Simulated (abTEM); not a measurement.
# How YPd₃ diffracts electrons along [110]

YPd₃, cubic, space group Pm3̄m (No. 221); a = 4.125 Å. A parallel beam of 300 keV electrons enters along [110]; the intensities behind ever thicker crystals come from a multislice simulation (abTEM), averaged over 3 snapshots of vibrating atoms. Each diffracted beam stands for itself alone; its equivalents by symmetry are as strong.

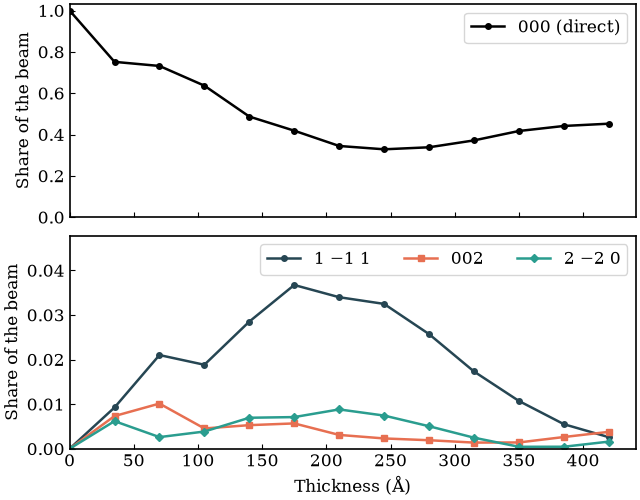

The direct beam falls to 33 % near 245 Å and is back at 45 % near 420 Å. This swing comes from repeated scattering: what leaves the direct beam returns to it further down. The strongest diffracted beam, 1 −1 1, reaches 3.7 % at 175 Å. The potential includes the change by bonding. With free atoms instead, the largest difference among the thicknesses shown is on 000 at 175 Å: 46.1 instead of 41.9 %. The points lie 35 Å apart, so quicker swings would not show. Whether YPd₃ takes this structure at room conditions isn't tested here.

Cost of the run (abTEM, diffraction pattern, YPd3): 1.8 min of wall time on 1 thread of Arm Neoverse N1, shared host.
